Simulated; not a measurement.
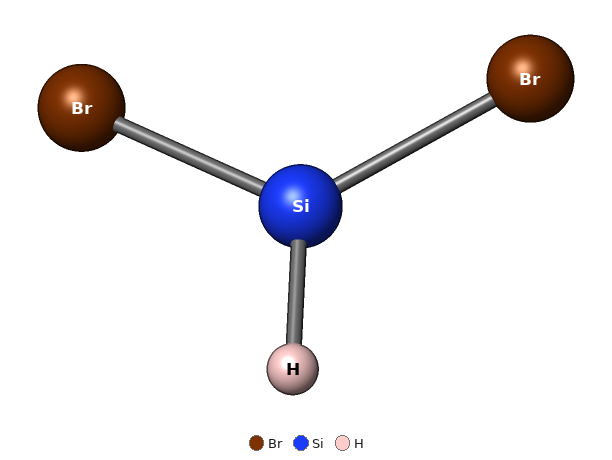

Figure made from data computed with an electronic-structure code.

Ball-and-stick drawing of a structure. Every bond is drawn as one stick, whatever its order.

State: charge +1, singlet.

Identify the structure.

Formula Br2HSi(+). Its SMILES string is `Br[SiH+]Br`. Among its groups: Si–H bond. This geometry has C2v symmetry. All atoms lie on one plane. Coordination: 1 Si trigonal planar.

Timing: the PBE0-D4/def2-TZVP relaxation behind this (4 atoms in its input) took 14 s (wall time) on 2 threads of Arm Neoverse V2. The host was shared with other jobs. The program was a development build.
